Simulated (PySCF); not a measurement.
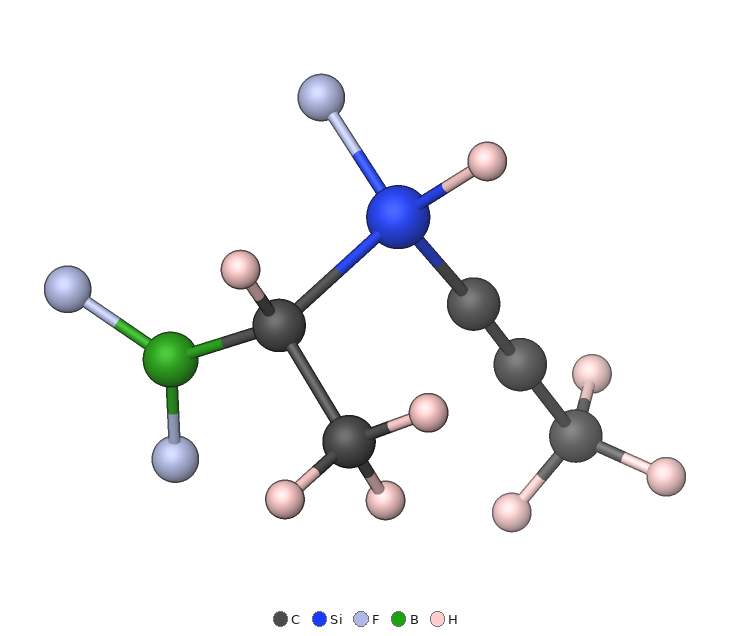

Computed geometry: GFN2-xTB optimisation. No frequency run is at hand to confirm it as a minimum. Method: PBE0/pcSseg-1, gas phase (PySCF 2.14.0).

Predict the main results.

The species is C5H8BF3Si (`CC#C[Si@@H](F)[C@H](C)B(F)F`).
- dipole moment: 3.53 D
- HOMO energy (Kohn–Sham orbital): −8.04 eV
- LUMO energy (Kohn–Sham orbital): −0.67 eV
- HOMO–LUMO gap: 7.37 eV

The geometry is semi-empirical. Around B, Si such bond lengths and angles can be off by a tenth of an ångström or more and by several degrees, and values that hang on the shape move with them.

Timing: the PBE0/pcSseg-1 NMR shielding run behind this (18 atoms in its input) took 84 s of wall time on one thread of Arm Neoverse N1, with a peak memory of 1 GiB. The host was shared with other jobs, which can slow a run.
